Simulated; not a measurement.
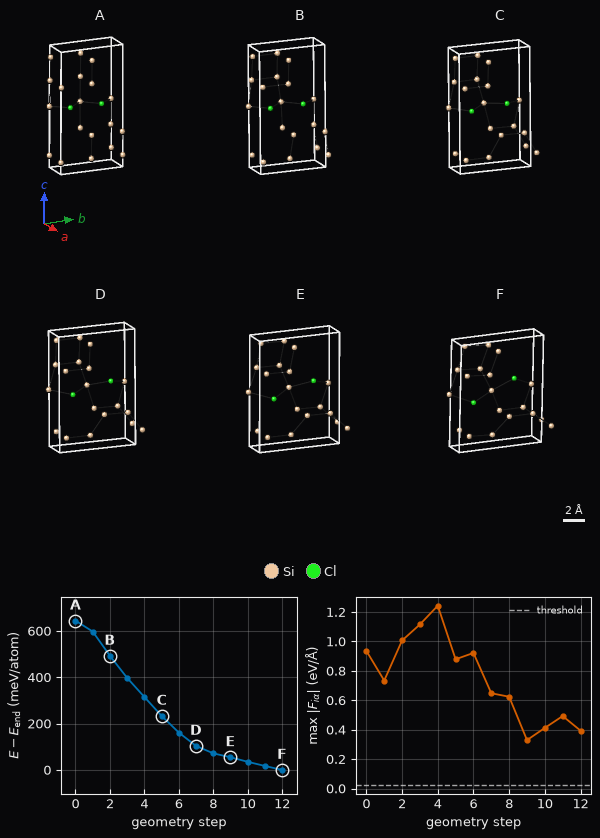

Frames of a relaxation of crystalline Si5Cl (a generated structure, set up in P1) (coarse preliminary run), marked on the history of the run. The picture is a ball-and-stick view of the cell of the calculation, seen slightly off an axis.

The calculation used DFT PBE, scalar-relativistic, plane waves, PAW.

The input:
```yaml
crystal:
  lattice:
    - [0.0491308161, -3.1934994818, -0.007323939]
    - [-6.4782124424, 0.0982616322, -0.0987628551]
    - [-0.1851696649, -0.0274631859, -12.2149013324]
  atoms:
    - { symbol: Si, position: [0.9887790701, 1.0029491603, 0.0962238015] }
    - { symbol: Si, position: [0.9734764401, 0.4968947573, 0.0973076368] }
    - { symbol: Si, position: [1.0202352417, 1.0143340506, 0.9004982589] }
    - { symbol: Si, position: [1.0089497977, 0.5017561498, 0.9009032937] }
    - { symbol: Si, position: [0.9980362038, 0.4985849411, 0.2892068146] }
    - { symbol: Si, position: [-0.0012624145, -0.007902468, 0.2888608613] }
    - { symbol: Si, position: [0.9989209943, 0.4994308031, 0.7103363147] }
    - { symbol: Si, position: [-0.0040805464, 0.0087386839, 0.7087330828] }
    - { symbol: Si, position: [1.0130259894, 0.9944183432, 0.4995881091] }
    - { symbol: Si, position: [1.0235825641, 0.4906272181, 0.5067641326] }
    - { symbol: Cl, position: [0.498304835, 0.7510324093, 0.5017887891] }
    - { symbol: Cl, position: [0.4820318248, 0.2491359511, 0.4997889049] }
basis:
  ecutwfc: 420
kpoints:
  mp_grid: { grid: [6, 4, 2] }
hamiltonian:
  xc: pbe
scf:
  occupations: { method: gaussian, width: 0.2 }
  lower_state_search: "off"
output:
  forces: true
  stress: true
  eigenvalues: true
relax:
  adjacent_minimum: "off"
  f_tol: 0.025
  max_steps: 60
  cell: { stress_tol: 0.25 }
```

Run as
```bash
dft run input.yaml --threads 1 --pin off --max-ram 2048MiB --backend cpu --events-out ev --progress --plain --runs-dir out
```

What happens along the run?

Answer. The run was cut off at its time limit before the relaxation converged, so the last structure is only a point on the way. Si3 moves most relative to the cell: 1.35 Å roughly along +b. By element the largest moves are Si 1.35 Å, Cl 1.09 Å. Cell: a 3.194 → 2.740 Å (−14.2 %), b 6.480 → 8.582 Å (+32.4 %), c 12.216 → 10.667 Å (−12.7 %), α 88.3° → 87.0°, β 89.8° → 89.7°, γ 91.7° → 91.5°. Volume −0.9 %. Some distances before and after: Si3–Si7 3.854 → 2.865 Å, Si9–Cl12 2.402 → 3.371 Å, Si10–Cl11 2.415 → 3.340 Å, Si2–Si3 4.008 → 3.089 Å. New near contacts form: Si1–Si2 (3.20 → 2.44 Å), Si3–Si4 (3.16 → 2.50 Å), Si5–Si6 (3.20 → 2.44 Å), Si7–Si8 (3.18 → 2.40 Å). Near contacts open: Si10–Cl11 (2.42 → 3.34 Å), Si10–Cl12 (2.30 → 3.15 Å), Si9–Cl11 (2.24 → 3.03 Å), Si9–Cl12 (2.40 → 3.37 Å). Bond angles that change, for instance: Si2–Si5–Si10 178.6° → 108.6°, Si1–Si6–Si9 177.9° → 108.9°, Cl11–Si10–Cl12 95.0° → 155.7°. The space group stays P1 (No. 1). Over 12 geometry steps the energy falls by 645 meV per atom. Largest force component: 0.94 eV/Å at the start, 0.39 eV/Å at the end. Pressure: 1.33 GPa at the start and −0.23 GPa at the end. From step 0 to 2: Si7 moves most (0.40 Å), volume +1.3 %, energy −152 meV per atom. From step 2 to 5: Si6 moves most (0.57 Å), volume +0.4 %, energy −259 meV per atom. From step 5 to 7: Cl11 moves most (0.30 Å), volume −1.2 %, energy −130 meV per atom. From step 7 to 9: Si3 moves most (0.34 Å), volume +0.2 %, energy −49.0 meV per atom. From step 9 to 12: Cl atoms move most (0.47 Å), volume −1.5 %, energy −54.7 meV per atom.

```json
{"step": "0", "E − E(0), meV/atom": "0.00", "largest force component, eV/Å": "0.9363", "pressure, GPa": "1.33", "volume, Å³/atom": "21.049"}
{"step": "1", "E − E(0), meV/atom": "-47.09", "largest force component, eV/Å": "0.7346", "pressure, GPa": "0.60", "volume, Å³/atom": "21.273"}
{"step": "2", "E − E(0), meV/atom": "-151.76", "largest force component, eV/Å": "1.0068", "pressure, GPa": "1.10", "volume, Å³/atom": "21.312"}
{"step": "3", "E − E(0), meV/atom": "-247.19", "largest force component, eV/Å": "1.1159", "pressure, GPa": "2.51", "volume, Å³/atom": "21.422"}
{"step": "4", "E − E(0), meV/atom": "-329.61", "largest force component, eV/Å": "1.2434", "pressure, GPa": "2.19", "volume, Å³/atom": "21.415"}
{"step": "5", "E − E(0), meV/atom": "-411.06", "largest force component, eV/Å": "0.8791", "pressure, GPa": "1.85", "volume, Å³/atom": "21.392"}
{"step": "6", "E − E(0), meV/atom": "-483.21", "largest force component, eV/Å": "0.9222", "pressure, GPa": "1.90", "volume, Å³/atom": "21.013"}
{"step": "7", "E − E(0), meV/atom": "-540.78", "largest force component, eV/Å": "0.6481", "pressure, GPa": "0.60", "volume, Å³/atom": "21.133"}
{"step": "8", "E − E(0), meV/atom": "-572.87", "largest force component, eV/Å": "0.6243", "pressure, GPa": "0.34", "volume, Å³/atom": "21.242"}
{"step": "9", "E − E(0), meV/atom": "-589.79", "largest force component, eV/Å": "0.3294", "pressure, GPa": "0.18", "volume, Å³/atom": "21.180"}
{"step": "10", "E − E(0), meV/atom": "-609.33", "largest force component, eV/Å": "0.4124", "pressure, GPa": "-0.42", "volume, Å³/atom": "21.102"}
{"step": "11", "E − E(0), meV/atom": "-627.37", "largest force component, eV/Å": "0.4931", "pressure, GPa": "-0.21", "volume, Å³/atom": "20.895"}
{"step": "12", "E − E(0), meV/atom": "-644.50", "largest force component, eV/Å": "0.3937", "pressure, GPa": "-0.23", "volume, Å³/atom": "20.864"}
```

The PBE cell relaxation behind this (12 atoms in its input) was stopped at its time limit after 6.5 min of wall time on one thread of Arm Neoverse V1, with a peak memory of 0.52 GiB. The host was shared, and the program was a development build.
